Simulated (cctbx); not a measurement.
# What bonding does to the structure factors of ZnSiP₂

ZnSiP₂ (space group I4̄2d, No. 122), with a = 5.430 Å and c = 10.522 Å. Static structure factors of the conventional cell, from a density by PBE in GPAW (a 450 eV cutoff and 4 × 4 × 4 k-points), are set against those of free spherical atoms at the same places. The geometry is the one relaxed with PBE. The right panel gives the relative changes of the structure factors for X-rays and for electrons, without the weakest reflections.

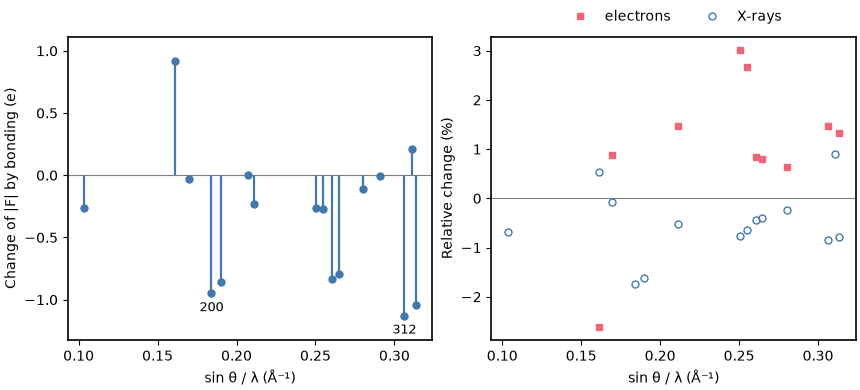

Among the reflections shown the largest change is on 312: |F| goes from 131.88 to 130.75 e, a change of −0.9 %. Electrons feel the nuclei and the electrons together, and at low angles the two nearly cancel, so the same change of density weighs more: for electrons the structure factor of 213 changes by 3.0 %, for X-rays by −0.8 %.

```
reflection  d (Å)  free atoms (e)  crystal (e)  change (e)
       101  4.826           38.89        38.62      −0.266
       112  3.102          170.57       171.48       0.917
       103  2.946           47.39        47.36      −0.033
       200  2.715           54.46        53.51      −0.949
       004  2.631           53.20        52.34      −0.860
       202  2.413            0.99         0.99       0.000
       211  2.366           45.74        45.50      −0.235
       213  1.997           35.00        34.73      −0.266
```

Values given without a source come from calculations.

Measured cost of this study's runs, whether or not they are used above (ZnSiP2), on shared hosts:

| program | run | level | atoms | k-mesh | cutoff | hardware | wall time |
| --- | --- | --- | --- | --- | --- | --- | --- |
| GPAW | SCF and density | PBE | 8 | 4×4×4 | 450 eV | 4 MPI ranks of Arm Neoverse V2 | 14 s |
| cctbx | structure factors | – | – | – | – | 1 thread of Arm Neoverse V2 | 0.29 s |

Each time is that of one step. Some steps read the files of earlier runs, which need not all be listed here.
